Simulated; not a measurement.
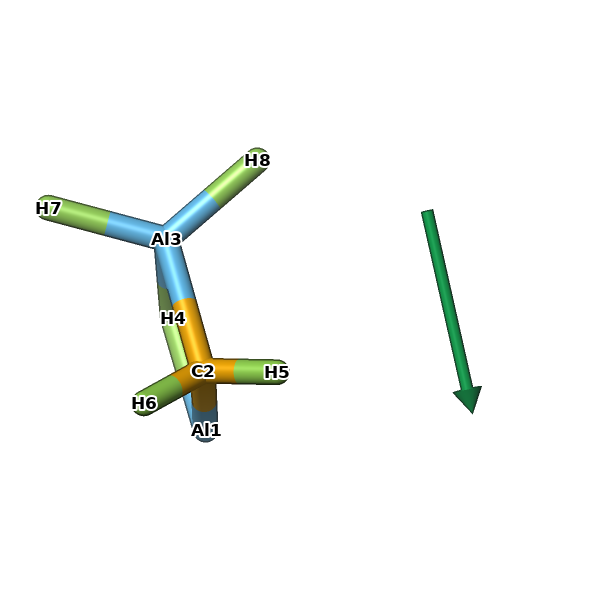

The arrow beside the molecule shows the direction of the dipole moment, from the negative to the positive end (its length means nothing). Charge 0, doublet. The computed structure is the end point of a PBE-D4/def2-SVP optimisation. No frequency run is at hand to confirm it as a minimum. Properties computed with UKS PBE-D4/def2-SVP.

Estimate the dipole moment.

Answer. 2.56 D; it points from the side of H7, H8 to the side of Al1 (the outermost atoms at the two ends).

The run behind this (8 atoms in its input) took 51 s (wall time) on 2 threads of Arm Neoverse V1. The host was shared, so the time is rough. The program was a development build.
